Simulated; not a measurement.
**Run report: BiW, single-point calculation**

System: BiW (P6₃/mmc, 4 atoms in the cell).
Method: DFT PBE, scalar-relativistic, plane waves, PAW, no spin polarisation.

The structure was made by a generator, so it may or may not be a known phase.

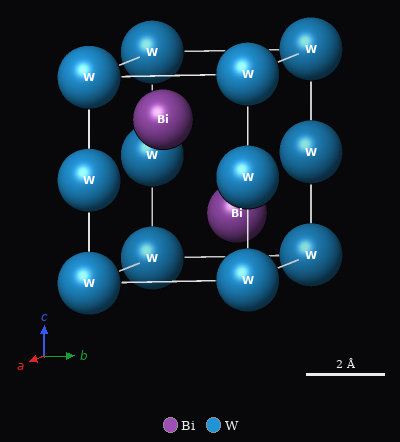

Figure 1. The structure (spheres-only view of the cell of the calculation, seen slightly off an axis).

**The input**
```yaml
crystal:
  lattice:
    - [4.11965159, 0.0, 0.0]
    - [-2.05982579, 3.56772293, 0.0]
    - [0.0, 0.0, 5.38954667]
  atoms:
    - { symbol: Bi, position: [0.33333333, 0.66666667, 0.25] }
    - { symbol: Bi, position: [0.66666667, 0.33333333, 0.75] }
    - { symbol: W, position: [0.0, 0.0, 0.0] }
    - { symbol: W, position: [0.0, 0.0, 0.5] }
basis:
  ecutwfc: 420
kpoints:
  mp_grid: { grid: [6, 6, 4] }
hamiltonian:
  xc: pbe
scf:
  occupations: { method: gaussian, width: 0.1 }
  lower_state_search: "off"
output:
  forces: true
  stress: true
  eigenvalues: true
```

Hardware: 1 thread of Arm Neoverse V1, 24 GiB of memory available, shared host.

Command:
```bash
dft run input.yaml --threads 1 --pin off --max-ram 2560MiB --backend cpu --events-out ev --progress --plain --runs-dir out
```

**What the program printed**
```
Engine: dft, aarch64-unknown-linux-gnu
Pseudopotentials: kind: paw
Pseudopotential: Bi, paw, valence charge 15, recommended cutoff 420 eV (normal), Bi.paw
Pseudopotential: W, paw, valence charge 14, recommended cutoff 420 eV (normal), W.paw
Functional definition: PBE
  parameter kappa = 0.804
  parameter beta = 0.06672455060314922
  exchange = pbe_x(kappa = kappa, mu = beta*pi^2/3)
  correlation = pbe_c(beta = beta)
Crystal: 4 atoms, lattice volume = 79.214 Å³
Basis set: ecut = 420 eV, 1555 PW (Γ), exchange–correlation on 60×60×80 points (8 copies of the dense FFT grid, shifted against one another)
Bands: 35, of which v1, the nominal top of the filled ones, is band 29 counted from 1 (28 counted from 0)
Symmetry: 24 space group operations
Space group: P63/mmc (ITA 194), of the structure as read, at distance tolerance 4.3e-5 Å
k-points: 21 of 144
Non-local potential: Bi, projectors of the file, l = 0: 2, l = 1: 2, l = 2: 2, l = 3: 2
Non-local potential: W, projectors of the file, l = 0: 3, l = 1: 2, l = 2: 2, l = 3: 1
PAW form: soft (Blöchl's): semilocal exchange-correlation on the pseudo side does not see the compensation charge
PAW one-centre angular grid: Bi, 590 points (default); XC on 64 Gauss nodes
PAW one-centre angular grid: W, 590 points (default); XC on 64 Gauss nodes
Initial density: superposition of atomic densities (neutral atoms: chi_scale 0, normalization atom), corrected by the library's trained network
Initial wavefunctions: pseudopotential atomic-orbital guess
Functional: x = pbe(κ = 0.804, μ = 0.2195149727645171), c = pbe(β = 0.06672455060314922)
SCF iter   1: F=—  HF=-45557.113526 eV  |F-HF|=—  |Δ(HF+E_count)|=         —  Δρ=7.66e-3  dr2=7.48e-2  ethr=1.77e-3  ⟨swp⟩=5.9  Hψ=3243  notcnv=0
preconditioner: auto → Kerker (q_TF=auto, 2.590 Å⁻¹)  [metal: Δε(μ)=0.048 eV  Ē_g=15.517 eV  σ=0.100 eV  W_gap=0.26  n_scr=22 (ndim 8)  ℏωp=27.0 eV  f_vac=0.000  D(μ)=2.94/eV (n_scr^D=22)]
SCF iter   2: F=—  HF=-45557.101711 eV  |F-HF|=—  |Δ(HF+E_count)|=   1.18e-2  Δρ=4.24e-3  dr2=2.37e-2  ethr=1.29e-4  ⟨swp⟩=1.0  Hψ=903  notcnv=0
SCF iter   3: F=—  HF=-45557.096337 eV  |F-HF|=—  |Δ(HF+E_count)|=   5.37e-3  Δρ=4.64e-4  dr2=2.03e-4  ethr=4.08e-5  ⟨swp⟩=2.0  Hψ=908  notcnv=0
SCF iter   4: F=—  HF=-45557.096309 eV  |F-HF|=—  |Δ(HF+E_count)|=   2.82e-5  Δρ=9.28e-5  dr2=9.42e-6  ethr=3.49e-7  ⟨swp⟩=2.5  Hψ=1351  notcnv=0
SCF iter   5: F=—  HF=-45557.096333 eV  |F-HF|=—  |Δ(HF+E_count)|=   2.43e-5  Δρ=2.76e-5  dr2=8.25e-7  ethr=1.62e-8  ⟨swp⟩=2.0  Hψ=870  notcnv=0
SCF iter   6: F=-45557.096333 eV  HF=-45557.096333 eV  |F-HF|=2.44e-8  |Δ(HF+E_count)|=   4.27e-8  Δρ=7.85e-6  dr2=6.94e-8  ethr=1.72e-10  ⟨swp⟩=9.8  Hψ=3520  notcnv=0
SCF 1 converged in 6 iterations: F = -45557.096333 eV  dr2 = 6.94e-8
  greatest PAW one-centre occupation: 0.999 electrons in one spin orbital (limit 2), on the W atom at site 3 (counted from 0), in its partial waves of l = 0
```

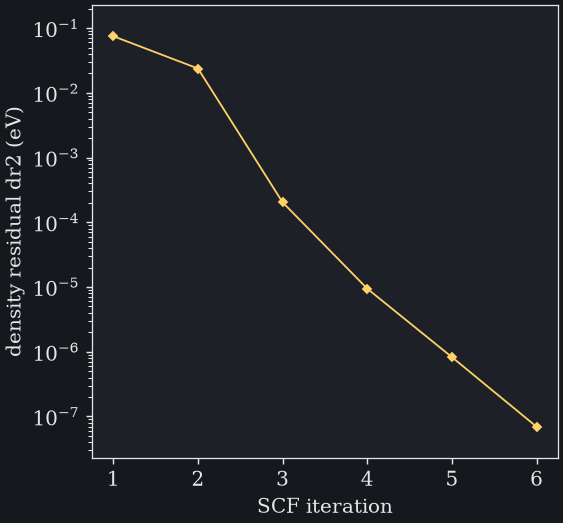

Figure 2. Convergence of the self-consistent field: density residual dr2 against the SCF iteration. The residual falls at every step.

```
SCF converged after 6 iterations
Free energy (F): -45557.096333 eV
Harris-Foulkes:  -45557.096333 eV  (|F-HF|=2.44e-8)
Internal energy: -45557.079055 eV  (E = F + TS)
E sigma→0 (E₀):  -45557.087694 eV
Entropy (-TS):   -0.017278 eV (-4.320 meV/atom)
Fermi energy:    18.677439 eV
--- Per-component energies (eV) ---
  E_band       = -224.494721
  E_kinetic    = 1529.164577
  E_local      = -3973.864605  (includes V_loc(G=0)·N_el)
  E_nonlocal   = 1128.507239
  E_hartree    = 1346.771723
  E_xc         = -839.395191
  E_vxc        = -771.257233  (∫ρ·V_xc dr)
  E_paw        = -38459.008260  (= ΣΔE_a)
  E_vpaw       = -830.578668  (= ΣTr[D̂ρ^β])
  E_aug_tail   = -0.001014  (compensation charges beyond the density's cutoff)
  E_ewald      = -6289.253524
  E_smearing   = -0.017278  (= −TS)
  E_closure    = 0.000000  (closes the sum)
  Σ components = -45557.096333   (vs F -45557.096333, Δ=0.00e0)
--- Forces (eV/Å), atoms counted from 1 ---
  atom   1  Bi    -0.00000000    -0.00000000    -0.00000000
  atom   2  Bi     0.00000000     0.00000000     0.00000000
  atom   3  W      0.00000000    -0.00000000     0.00000000
  atom   4  W      0.00000000    -0.00000000     0.00000000
  max |Σ_I F_I| component: 9.25e-18 eV/Å
--- Stress (GPa, compression-positive) ---
       35.430194      -0.000000       0.000000
       -0.000000      35.430194       0.000000
        0.000000       0.000000      19.663697
  P = ⅓ Tr σ = 30.1747 GPa (301.747 kbar)
--- Band table (eV; the first three rows and the last of 21) ---
  k-point 0: bands = ["-54.8841", "-54.8089", "-19.7681", "-19.3203", "-19.3203", "-19.1917", "-19.1917", "-18.7000", "-4.3302", "-4.3302", "-4.2392", "-4.2392", "-4.1983", "-4.1807", "-4.1768", "-4.1768", "-4.1574", "-4.1574", "4.5852", "8.4088", "12.1157", "13.8870", "13.8870", "14.9247", "16.5451", "16.5451", "18.3079", "18.3079", "19.6552", "19.6552", "21.0368", "21.0368", "21.4338", "21.7901", "24.0800"]
  k-point 1: bands = ["-54.8731", "-54.8199", "-19.6203", "-19.3017", "-19.3017", "-19.2108", "-19.2108", "-18.8659", "-4.3070", "-4.3070", "-4.2330", "-4.2330", "-4.1946", "-4.1842", "-4.1842", "-4.1821", "-4.1802", "-4.1802", "4.9388", "7.3867", "13.5298", "14.2651", "14.2651", "15.5937", "16.9064", "16.9064", "16.9594", "16.9594", "19.2447", "19.2447", "19.7855", "20.9584", "22.1620", "22.1620", "24.0777"]
  k-point 2: bands = ["-54.8466", "-54.8466", "-19.2565", "-19.2565", "-19.2565", "-19.2565", "-19.2521", "-19.2521", "-4.2525", "-4.2525", "-4.2525", "-4.2525", "-4.2000", "-4.2000", "-4.2000", "-4.2000", "-4.1872", "-4.1872", "5.9387", "5.9387", "15.3464", "15.3464", "15.3464", "15.3464", "15.8238", "15.8238", "17.9180", "17.9180", "17.9180", "17.9180", "18.8671", "18.8671", "24.2000", "24.2000", "24.2000"]
  k-point 20: bands = ["-54.8463", "-54.8463", "-19.2738", "-19.2738", "-19.2640", "-19.2640", "-19.2490", "-19.2490", "-4.2617", "-4.2617", "-4.2541", "-4.2541", "-4.2045", "-4.2045", "-4.1859", "-4.1859", "-4.1466", "-4.1466", "7.1336", "7.1336", "13.2070", "13.2070", "13.9898", "13.9898", "16.0374", "16.0374", "18.0644", "18.0644", "18.1612", "18.1612", "20.1473", "20.1473", "20.2432", "20.2432", "25.9564"]
```

**Summary**

| quantity | value |
| --- | --- |
| outcome | converged |
| space group (tolerance 0.01 Å) | P6₃/mmc (194) |
| electrons treated | 58 |
| free energy | −45557.0963 eV |
| Fermi energy | 18.677 eV |
| gap on the k-point mesh | none (metallic) |
| pressure | 30.17 GPa |
| largest force (length of the vector) | under 0.001 eV/Å |
| wall time | 3.3 s |
| peak memory | 0.36 GiB |

**Remarks**

Spin–orbit coupling is left out, which matters for Bi and W. The cell is under a pressure of 30 GPa at this level, so it is not at its equilibrium volume.
